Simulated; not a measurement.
# Run report: CH3AlF2 (charge +1), single-point calculation

System: CH3AlF2, charge +1, multiplicity 2.
Method: PBE/def2-TZVP, UKS.

The geometry was optimised with PBE0/def2-SVP.

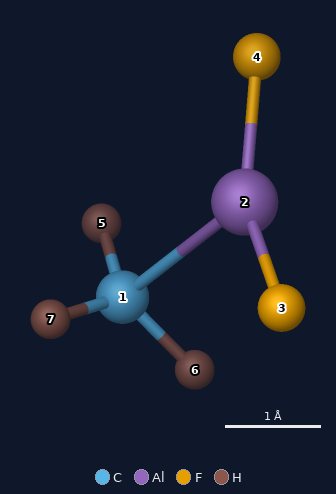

*The input geometry (ball-and-stick view, seen at a tilt; atoms are numbered from 1 in the order of the input). Sticks mark near contacts.*

**Input**
```yaml
crystal:
  periodic: [false, false, false]
  atoms:
    - {symbol: C, position_ang: [-0.300683, 0.913990, -0.275302]}
    - {symbol: Al, position_ang: [0.356948, -1.092186, 0.299328]}
    - {symbol: F, position_ang: [1.559461, -0.894076, 1.369581]}
    - {symbol: F, position_ang: [-0.589075, -2.102666, -0.549246]}
    - {symbol: H, position_ang: [-1.125354, 0.738595, -0.978991]}
    - {symbol: H, position_ang: [-0.535988, 1.198861, 0.764190]}
    - {symbol: H, position_ang: [0.695890, 1.169482, -0.675059]}
basis:
  gaussian: {orbitals: def2-TZVP}
hamiltonian: {xc: {name: PBE}}
total_charge: 1
magnetization: {spin_polarized: true, initial_magnetization: 1}
```

Hardware: 1 thread of AMD EPYC (Zen 3), 64 GiB of memory available, shared host.

Command:
```bash
dft run molecule.yaml --threads 1 --pin off --max-ram 3480MiB --events-out events.jsonl --progress --plain --runs-dir runs
```

**Output**
```
Functional definition: PBE
  name "PBE"
  parameter kappa = 0.804
  parameter beta = 0.06672455060314922
  exchange = pbe_x(kappa = kappa, mu = beta*pi^2/3)
  correlation = pbe_c(beta = beta)
883 factors; their error is unknown
mean field evaluation 1: about -13083.0699 eV, gradient 8.1e1 eV
mean field evaluation 2: about -12962.0201 eV, gradient 1.9e2 eV
mean field evaluation 4: about -13101.5993 eV, gradient 1.8e1 eV
mean field evaluation 8: about -13103.1385 eV, gradient 8.3e-2 eV
mean field evaluation 16: about -13103.1201 eV, gradient 4.1e-5 eV
mean field -13103.12010016 eV, -481.5307820669 hartree, gradient 7.9e-6 eV, S^2 0.752861; 0 other end points of the search recorded, 0 dependent functions left out
reference -13103.12014031 eV, -481.5307835425 hartree; 20, 19 occupied and 128, 129 virtual orbitals, 883 factors
Total energy: -13103.12014031 eV, -481.5307835425 hartree
```

**Summary**

- outcome: converged
- total energy: −481.530784 hartree
- basis functions: 148
- ⟨S²⟩: 0.753
- SCF solution under orbital rotations: stable
- wall time: 4.5 s
- peak memory: 0.19 GiB
